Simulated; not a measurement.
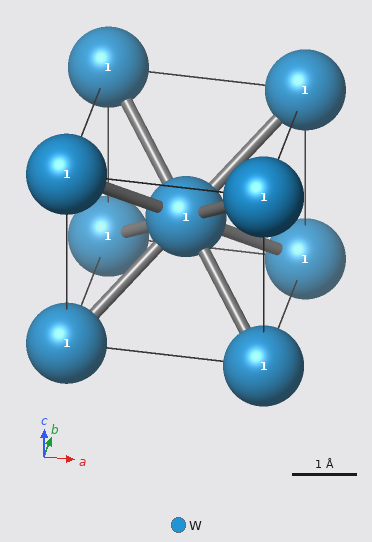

Figure 1. The structure as given in the input (ball-and-stick view of the cell 2 times as large as that of the calculation, set on its symmetry axes, seen at an oblique angle; atoms are numbered from 1 in the order of the input). Near neighbours in the crystal (not all of them lie inside the picture): W has 8 W at 2.76 Å.

W: single-point calculation

System: W (1 atom in the cell).
Method: DFT HSE06, scalar-relativistic, plane waves, PAW, no spin polarisation (unnamed code).

Figures and captions count atoms from 1; the log counts them from 0 in places.

## Input file
```yaml
crystal:
  lattice:
    - [-1.5923437708, 1.5923437708, 1.5923437708]
    - [1.5923437708, -1.5923437708, 1.5923437708]
    - [1.5923437708, 1.5923437708, -1.5923437708]
  atoms:
    - { symbol: W, position: [0.0, 0.0, 0.0] }
basis:
  ecutwfc: 600
  ecutrho_ratio: 5
kpoints:
  mp_grid: { grid: [10, 10, 10] }
hamiltonian:
  xc: hse06
scf:
  occupations: { method: gaussian, width: 0.05 }
output:
  forces: true
  stress: true
  eigenvalues: true
```

Hardware: 4 threads of an x86-64 CPU, shared host.

## The program's output
```
Warning: output.stress: scf.convergence.dr2_threshold = 1e-7 eV (the SCF's general default) is looser than the 1e-10 eV advised for a printed stress (1e-10 eV for each atom of the cell: 1). What an SCF threshold leaves in a stress goes as its square root, and in the free energy as the threshold itself, and one threshold admits the most on a small cell: of the crystals measured, under no hybrid functional and no lock of the moments, on runs that ended without the residual-converged pass, on stresses that held no estimate of that error, the worst erred by over 100 MPa in a component at 1e-7 eV an atom and by under 5 at 1e-10. Set scf.convergence.dr2_threshold to 1e-10 eV or tighter. The threshold is an SCF's pass mark: one that does not reach it within its budget of iterations ends unconverged, or closes short of it on a stop that the run arms, and scf.convergence.dr2_threshold's page says what that costs each kind of run
Warning: output.stress: scf.exx.energy_threshold = 1e-6 eV is looser than the 1e-8 eV advised for a stress under a hybrid functional (1e-8 eV for each atom of the cell: 1). Every SCF of the exchange loop can meet its threshold on dr2 while the loop round them stops early: no threshold on dr2 bounds what that leaves in the stress. Set scf.exx.energy_threshold to 1e-8 eV or tighter. The threshold is the loop's pass mark: a loop that does not reach it within its budget of cycles ends unconverged, and scf.exx.energy_threshold's page has the law
Engine: dft, x86_64-unknown-linux-gnu
Pseudopotentials: kind: paw
Pseudopotential: W, paw, valence charge 14, recommended cutoff 420 eV (normal), W.paw
Functional definition: HSE06
  parameter a = 0.25
  parameter omega = 0.11/bohr
  exchange = pbe_x - a*pbe_x_sr(omega) + a*exact_x_sr(omega)
  correlation = pbe_c
Crystal: 1 atoms, lattice volume = 16.150 Å³
Basis set: ecut = 600 eV, 555 PW (Γ), exchange–correlation on 50×50×50 points (8 copies of the dense FFT grid, shifted against one another)
Bands: 11, of which v1, the nominal top of the filled ones, is band 7 counted from 1 (6 counted from 0)
Symmetry: 48 space group operations
Space group: Im-3m (ITA 229), of the structure as read, at distance tolerance 2.5e-5 Å
k-points: 47 of 1000
Non-local potential: W, projectors of the file, l = 0: 3, l = 1: 2, l = 2: 2, l = 3: 1
PAW form: soft (Blöchl's): semilocal exchange-correlation on the pseudo side does not see the compensation charge
PAW frozen core: W, regenerated for the run's functional, and the local potential with it (the file was generated under x = pbe(κ = 0.804, μ = 0.2195149727645171), c = pbe(β = 0.06672455060314922))
PAW one-centre angular grid: W, 590 points (default); XC on 64 Gauss nodes
Initial density: superposition of atomic densities (neutral atoms: chi_scale 0, normalization atom), corrected by the library's trained network
Initial wavefunctions: pseudopotential atomic-orbital guess
Functional: x = pbe(κ = 0.804, μ = 0.2195149727645171), c = pbe(β = 0.06672455060314922), warm-up for x = pbe(κ = 0.804, μ = 0.2195149727645171) + 0.25 (exact − pbe) at short range (hse, ω = 0.20786987370883472 Å⁻¹), c = pbe(β = 0.06672455060314922); HSE06 as pw.x's `hse` composes it (authors' and Libxc's form: `xc: wpbeh`)
SCF iter   1: F=—  HF=-10384.818568 eV  |F-HF|=—  |Δ(HF+E_count)|=         —  Δρ=5.62e-3  dr2=4.46e-3  ethr=1.77e-3  ⟨swp⟩=6.0  Hψ=1988  notcnv=0
preconditioner: auto → none  [insulator: Δε(μ)=0.169 eV  Ē_g=8.924 eV  σ=0.050 eV  W_gap=0.84  n_scr=0 (ndim 8)  ℏωp=22.6 eV  f_vac=0.000  D(μ)=0.55/eV (n_scr^D=0)]
iter 2 solved again at ethr=9.04e-7 eV; its pass at ethr=3.19e-5 eV (dr2=1.27e-4 eV) is discarded
SCF iter   2: F=—  HF=-10384.816572 eV  |F-HF|=—  |Δ(HF+E_count)|=   2.00e-3  Δρ=1.42e-3  dr2=1.25e-4  ethr=9.04e-7  ⟨swp⟩=2.1  Hψ=2133  notcnv=0  defer=1
SCF iter   3: F=—  HF=-10384.816559 eV  |F-HF|=—  |Δ(HF+E_count)|=   1.31e-5  Δρ=5.06e-4  dr2=1.19e-5  ethr=8.94e-7  ⟨swp⟩=3.0  Hψ=963  notcnv=0  defer=1
SCF iter   4: F=—  HF=-10384.816563 eV  |F-HF|=—  |Δ(HF+E_count)|=   4.18e-6  Δρ=2.07e-5  dr2=1.36e-8  ethr=8.52e-8  ⟨swp⟩=2.0  Hψ=1702  notcnv=0
SCF iter   5: F=-10384.816563 eV  HF=-10384.816563 eV  |F-HF|=2.09e-10  |Δ(HF+E_count)|=   6.29e-9  Δρ=2.35e-6  dr2=1.51e-10  ethr=9.73e-11  ⟨swp⟩=3.0  Hψ=996  notcnv=0
SCF 1 converged in 5 iterations: F = -10384.816563 eV  dr2 = 1.51e-10
  greatest PAW one-centre occupation: 0.999 electrons in one spin orbital (limit 2), on the W atom at site 0 (counted from 0), in its partial waves of l = 0
Initial density: handed on by an earlier stage of this run
Initial wavefunctions: those handed on with the density
Functional: x = pbe(κ = 0.804, μ = 0.2195149727645171) + 0.25 (exact − pbe) at short range (hse, ω = 0.20786987370883472 Å⁻¹), c = pbe(β = 0.06672455060314922); HSE06 as pw.x's `hse` composes it (authors' and Libxc's form: `xc: wpbeh`)
Exchange kernel: α = 0.2500, screened, ω = 0.2079 Å⁻¹, Wigner–Seitz truncation, v(0) = 1046.9116 eV·Å³, q-mesh 10×10×10, nearest image of the exchange supercell L = 27.58 Å, pair-density grid 15×15×15, without the augmentation charges, whose exchange is taken in its separable form by FFT convolution over the k-point mesh (sized by the pseudopotential files, 18×18×18 at the most), smooth part of the exact exchange by density-matrix convolution
Frozen-core exchange: fock
iter 1 solved again at ethr=8.03e-5 eV; its pass at ethr=1.00e-1 eV (dr2=1.12e-2 eV) is discarded
SCF iter   1: F=—  HF=-10385.726588 eV  |F-HF|=—  |Δ(HF+E_count)|=         —  Δρ=8.95e-3  dr2=1.31e-2  ethr=8.03e-5  ⟨swp⟩=3.3  Hψ=2199  notcnv=0
preconditioner: auto → none  [metal: Δε(μ)=0.025 eV  Ē_g=10.143 eV  σ=0.050 eV  W_gap=0.27  n_scr=0 (ndim 8)  ℏωp=22.6 eV  f_vac=0.000  D(μ)=1.37/eV (n_scr^D=12)]
SCF iter   2: F=—  HF=-10385.720855 eV  |F-HF|=—  |Δ(HF+E_count)|=   5.73e-3  Δρ=2.70e-3  dr2=1.39e-3  ethr=8.03e-5  ⟨swp⟩=3.0  Hψ=1175  notcnv=0
SCF iter   3: F=—  HF=-10385.725797 eV  |F-HF|=—  |Δ(HF+E_count)|=   4.94e-3  Δρ=2.45e-3  dr2=4.28e-4  ethr=2.91e-6  ⟨swp⟩=3.1  Hψ=1109  notcnv=0
SCF iter   4: F=—  HF=-10385.725694 eV  |F-HF|=—  |Δ(HF+E_count)|=   1.03e-4  Δρ=8.82e-4  dr2=1.15e-4  ethr=2.50e-6  ⟨swp⟩=2.3  Hψ=874  notcnv=0
SCF iter   5: F=—  HF=-10385.725985 eV  |F-HF|=—  |Δ(HF+E_count)|=   2.91e-4  Δρ=4.53e-4  dr2=2.04e-5  ethr=2.49e-7  ⟨swp⟩=3.0  Hψ=1012  notcnv=0
SCF iter   6: F=-10385.726013 eV  HF=-10385.726013 eV  |F-HF|=3.01e-7  |Δ(HF+E_count)|=   2.79e-5  Δρ=1.17e-4  dr2=3.58e-6  ethr=7.27e-8  ⟨swp⟩=2.1  Hψ=952  notcnv=0  defer=1
SCF 2 stopped early in 6 iterations: F = -10385.726013 eV  dr2 = 3.58e-6
hybrid outer 1: dexx = +6.870e-3 eV, tail = 1.28e-5 eV
Exchange kernel: α = 0.2500, screened, ω = 0.2079 Å⁻¹, Wigner–Seitz truncation, v(0) = 1046.9116 eV·Å³, q-mesh 10×10×10, nearest image of the exchange supercell L = 27.58 Å, pair-density grid 15×15×15, without the augmentation charges, whose exchange is taken in its separable form by FFT convolution over the k-point mesh (sized by the pseudopotential files, 18×18×18 at the most), smooth part of the exact exchange by density-matrix convolution
Frozen-core exchange: fock
SCF iter   1: F=—  HF=-10385.726036 eV  |F-HF|=—  |Δ(HF+E_count)|=         —  Δρ=7.69e-5  dr2=5.81e-7  ethr=4.58e-7  ⟨swp⟩=3.5  Hψ=1182  notcnv=0
preconditioner: auto → none  [insulator: Δε(μ)=0.078 eV  Ē_g=10.130 eV  σ=0.050 eV  W_gap=0.51  n_scr=0 (ndim 8)  ℏωp=22.6 eV  f_vac=0.000  D(μ)=1.39/eV (n_scr^D=12)]
SCF iter   2: F=—  HF=-10385.726037 eV  |F-HF|=—  |Δ(HF+E_count)|=   8.55e-7  Δρ=3.28e-5  dr2=1.05e-7  ethr=2.30e-9  ⟨swp⟩=3.0  Hψ=1156  notcnv=0  defer=1
SCF iter   3: F=-10385.726038 eV  HF=-10385.726038 eV  |F-HF|=6.17e-9  |Δ(HF+E_count)|=   1.67e-7  Δρ=1.34e-5  dr2=1.24e-8  ethr=3.56e-10  ⟨swp⟩=2.9  Hψ=948  notcnv=0  defer=4
SCF 3 converged in 3 iterations: F = -10385.726038 eV  dr2 = 1.24e-8
  Residual-converged pass: ⟨swp⟩=3.1  Hψ=1136  notcnv=0  max |occ|·‖R‖ = 2.2e-6 eV (tolerance 2.4e-6 eV)  dr2=1.23e-8  dr2_onsite=5.02e-10  max |Δocc| = 4.8e-10
```

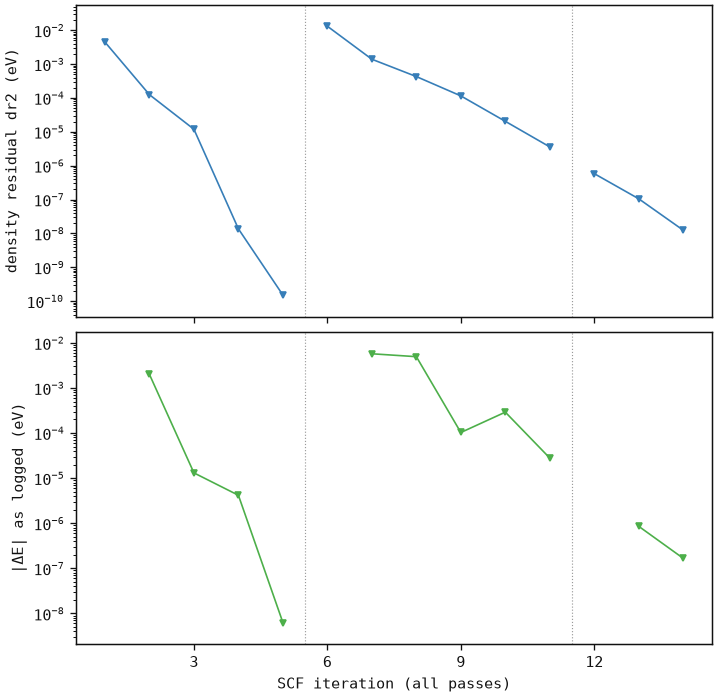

Figure 2. Convergence of the self-consistent field: density residual dr2 and size of the energy change against the SCF iteration. The run starts with a semilocal functional; after that each stretch between dotted lines is one SCF of the hybrid functional between two exact rebuilds of the exchange operator by the outer loop. Early passes are stopped at a loose threshold. The passes take 5, 6 and 3 iterations.

```
hybrid outer 2: dexx = +1.849e-6 eV, tail = 2.97e-8 eV, Δε = 4.39e-3 eV (about 2.53e-4 eV left of the loop's levels)
hybrid SCF converged: 2 outer / 9 inner (+5 warm-up), last move |dexx| = 1.85e-6 eV, tail = 2.97e-8 eV
Stability not checked: this state was not tested for a lower state beside it, because the functional holds exact exchange (a hybrid, or Hartree-Fock), whose exchange loop this test does not read (fock_operator; see scf.lower_state_search)
Free energy (F): -10385.726038 eV
Frozen-core exchange: fock
Harris-Foulkes:  -10385.726038 eV  (|F-HF|=6.17e-9)
Internal energy: -10385.724313 eV  (E = F + TS)
E sigma→0 (E₀):  -10385.725175 eV
Entropy (-TS):   -0.001724 eV (-1.724 meV/atom)
Fermi energy:    22.290766 eV
--- Per-component energies (eV) ---
  E_band       = -116.218683
  E_kinetic    = 448.091431
  E_local      = -605.837568  (includes V_loc(G=0)·N_el)
  E_nonlocal   = 0.936478
  E_hartree    = 215.654408
  E_xc         = -212.071975
  E_vxc        = -189.116770  (∫ρ·V_xc dr)
  E_exx        = -40.455470  (= α·E_x^exact, valence–valence)
  E_paw        = -8576.539912  (= ΣΔE_a)
  E_vpaw       = -120.688842  (= ΣTr[D̂ρ^β])
  E_aug_tail   = -0.000008  (compensation charges beyond the density's cutoff)
  E_ewald      = -1612.578860
  E_core_change = -2.922838  (= ΣΔE_core)
  E_smearing   = -0.001724  (= −TS)
  E_closure    = 0.000002  (closes the sum)
  Σ components = -10385.726038   (vs F -10385.726038, Δ=0.00e0)
--- Forces (eV/Å), atoms counted from 1 ---
  atom   1  W      0.00000000    -0.00000000     0.00000000
  max |Σ_I F_I| component: 1.31e-31 eV/Å
--- Stress (GPa, compression-positive) ---
       -6.547878       0.000000       0.000000
        0.000000      -6.547878      -0.000000
        0.000000      -0.000000      -6.547878
  P = ⅓ Tr σ = -6.5479 GPa (-65.479 kbar)
--- Band table (eV; the first three rows and the last of 47) ---
  k-point 0: bands = ["-56.1196", "-18.2378", "-18.2378", "-18.2378", "11.2114", "20.5828", "20.5828", "20.5828", "25.0310", "25.0310", "37.3343"]
  k-point 1: bands = ["-56.1056", "-18.3837", "-18.2820", "-18.2370", "11.7303", "20.2620", "20.4947", "21.1294", "24.5577", "25.0215", "37.7384"]
  k-point 2: bands = ["-56.0685", "-18.7542", "-18.3957", "-18.2353", "13.0824", "19.5086", "20.0830", "22.6771", "24.1311", "25.0761", "38.1070"]
  k-point 46: bands = ["-55.8605", "-19.1975", "-19.1975", "-19.1975", "15.6406", "15.6406", "27.7446", "27.7446", "27.7446", "30.7757", "30.7757"]
```

## Summary

```tsv
quantity	value
outcome	converged
space group (tolerance 0.01 Å)	Im-3m (229)
electrons treated	14
free energy	−10385.7260 eV
Fermi energy	22.291 eV
gap on the k-point mesh	none (metallic)
pressure	−6.55 GPa
largest force (length of the vector)	under 0.001 eV/Å
wall time	12 s (CPU time 42 s)
peak memory	2.3 GiB
```

## Notes

Warnings of the run: the exchange loop's threshold is looser than advised for the stress; the SCF threshold is looser than advised for the printed stress. Spin–orbit coupling is left out, which matters for W. The cell is under a tension of 6.5 GPa at this level, so it is not at its equilibrium volume.
